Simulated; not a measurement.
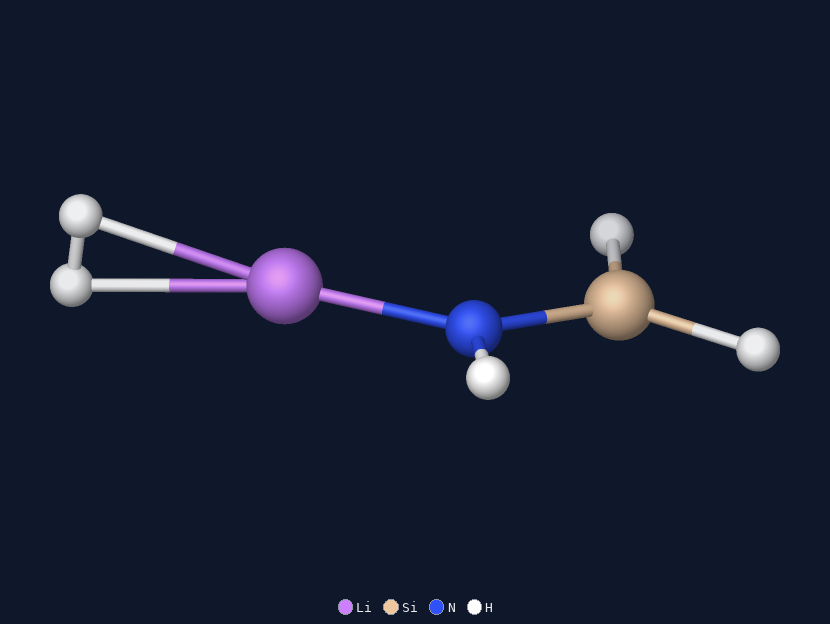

Charge +1, singlet. The geometry was computed by an optimisation with PBE0-D4/def2-TZVP. No frequency run is at hand to confirm it as a minimum. Level of theory: RKS PBE0-D4/def2-TZVPP.

Computed properties:

The species is H₅LiNSi⁺.
- HOMO energy (Kohn–Sham orbital): −13.03 eV
- LUMO energy (Kohn–Sham orbital): −6.36 eV
- HOMO–LUMO gap: 6.68 eV
- dispersion correction: −7.3 kJ/mol

Timing: the PBE0-D4/def2-TZVPP run behind this (8 atoms in its input) took 1.8 s on 2 threads of Arm Neoverse V1. The host was shared with other jobs. The program was a development build.
